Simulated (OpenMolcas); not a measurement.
**B2F4 (diboron tetrafluoride): MP2/ANO-XS-VDZ (DKH2)**

What is the energy change on altering one bond length of B2F4 (diboron tetrafluoride) at MP2/ANO-XS-VDZ (DKH2)? 

The calculation is run with OpenMolcas 26.06.

### Step 1. Starting point

The species is B2F4 (6 atoms), meant as a singlet with charge 0. SMILES: `FB(F)B(F)F`. The coordinates come from a GFN2-xTB relaxation.

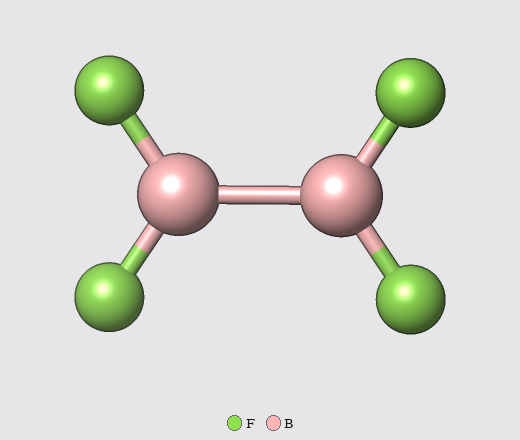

Viewed from a chosen angle; fluorine green, boron pink.

### Step 2. A single-point energy at MP2/ANO-XS-VDZ (DKH2)

Input file job.input:

```
&GATEWAY
COORD
6
angstrom
F        0.772690      -0.727760       1.613350
B        0.286610      -0.709500       0.390460
F        0.292020      -1.901020      -0.167640
B       -0.286590       0.709540      -0.390440
F       -0.775350       0.727110      -1.612260
F       -0.289380       1.901640       0.166510
BASIS
ANO-XS-VDZ
GROUP
NoSym
&SEWARD
RELATIVISTIC
R02E00
&SCF
PRORBITALS
0
&MBPT2
FROZEN
6
```

Started as:

```sh
$ export MOLCAS_MEM=1860
$ pymolcas job.input > job.log
```

The program printed, cut to the lines that bear on the results:

```text
--- Start Module: gateway ---
[...]
--- Stop Module: gateway /rc=_RC_ALL_IS_WELL_ ---
[...]
      Basis functions           54
[...]
--- Start Module: scf ---
[...]
       Convergence after  10 Iterations
[...]
::    Total SCF energy                               -447.5655321611
[...]
      Total spin, S                                     0.0000000000
[...]
      Total electronic charge=   46.000000
      Total            charge=   -0.000000
[...]
      Dipole Moment (debye):
      Origin of the operator (angstrom)=   -0.0000   -0.0000   -0.0000
                   X=  6.1963E-05               Y=  1.1461E-04               Z= -1.2427E-05           Total=  1.3088E-04
      Quadrupole Moment (debye*angstrom):
[...]
--- Stop Module: scf /rc=_RC_ALL_IS_WELL_ ---
--- Start Module: mbpt2 ---
[...]
WARNING!
Default frozen orbitals as non valence orbitals is overwritten by user input.
Default values:   6
[...]
       Reference weight ( Cref**2 )         =        0.86734
::    Total MBPT2 energy                             -448.1159160798
[...]
      Total MBPT2 calculations                           0.08      0.10
--- Stop Module: mbpt2 /rc=_RC_ALL_IS_WELL_ ---
[...]
```

Run time: 2.5 s. Hardware: 1 thread of Arm Neoverse V1, shared host; peak memory 0.39 GiB.

### Step 3. The distorted shape, same level

Input file job.inp:

```
&GATEWAY
 Coord
 6
 angstrom
 F        0.830022      -0.869693       1.691456
 B        0.343942      -0.851433       0.468566
 F        0.349352      -2.042953      -0.089534
 B       -0.286590       0.709540      -0.390440
 F       -0.775350       0.727110      -1.612260
 F       -0.289380       1.901640       0.166510
 Basis=ANO-XS-VDZ
 Group=NoSym

&SEWARD
 Relativistic=R02E00

&SCF
 PrOrbitals=0

&MBPT2
 Frozen=6
```

Started as:

```sh
$ export MOLCAS_MEM=1860
$ pymolcas job.inp > job.log
```

The program printed, cut to the lines that bear on the results:

```text
--- Start Module: gateway ---
[...]
--- Stop Module: gateway /rc=_RC_ALL_IS_WELL_ ---
[...]
      Basis functions           54
[...]
--- Start Module: scf ---
[...]
       Convergence after  10 Iterations
[...]
::    Total SCF energy                               -447.5550579628
[...]
      Total spin, S                                     0.0000000000
[...]
      Total electronic charge=   46.000000
      Total            charge=   -0.000000
[...]
      Dipole Moment (debye):
      Origin of the operator (angstrom)=    0.0287   -0.0710    0.0390
                   X=  5.5504E-05               Y=  1.1274E-04               Z= -2.2234E-05           Total=  1.2761E-04
      Quadrupole Moment (debye*angstrom):
[...]
--- Stop Module: scf /rc=_RC_ALL_IS_WELL_ ---
--- Start Module: mbpt2 ---
[...]
WARNING!
Default frozen orbitals as non valence orbitals is overwritten by user input.
Default values:   6
[...]
       Reference weight ( Cref**2 )         =        0.86602
::    Total MBPT2 energy                             -448.1071911888
[...]
      Total MBPT2 calculations                           0.08      0.10
--- Stop Module: mbpt2 /rc=_RC_ALL_IS_WELL_ ---
[...]
```

Run time: 2.5 s. Hardware: 1 thread of Arm Neoverse V1, shared host; peak memory 0.39 GiB.

### Step 4. What came out

At MP2/ANO-XS-VDZ (DKH2), 6 core orbitals frozen:

```
                                                         quantity          value
                                        first shape: total energy  -448.11592 Eh
                  first shape: dipole moment (mean-field density)         0.00 D
                 first shape: HOMO energy (Hartree–Fock orbitals)      -15.05 eV
                 first shape: LUMO energy (Hartree–Fock orbitals)        0.71 eV
               first shape: HOMO–LUMO gap (Hartree–Fock orbitals)       15.77 eV
         first shape: correlation energy (6 core orbitals frozen)     -550.4 mEh
                                    distorted shape: total energy  -448.10719 Eh
              distorted shape: dipole moment (mean-field density)         0.00 D
             distorted shape: HOMO energy (Hartree–Fock orbitals)      -14.36 eV
             distorted shape: LUMO energy (Hartree–Fock orbitals)        0.95 eV
           distorted shape: HOMO–LUMO gap (Hartree–Fock orbitals)       15.31 eV
     distorted shape: correlation energy (6 core orbitals frozen)     -552.1 mEh
energy change with the B2–B4 bond stretched from 1.718 to 1.890 Å       0.237 eV
```

**Reading.** With the B2–B4 bond stretched from 1.718 to 1.890 Å the energy rises by 0.24 eV (5.5 kcal/mol). The first shape isn't relaxed at this level, so the change isn't measured from a minimum. Mulliken charges (first shape) of the mean-field density run from -0.33 on F1 to +0.65 on B2. Mulliken charges (distorted shape) of the mean-field density run from -0.33 on F1 to +0.65 on B2.
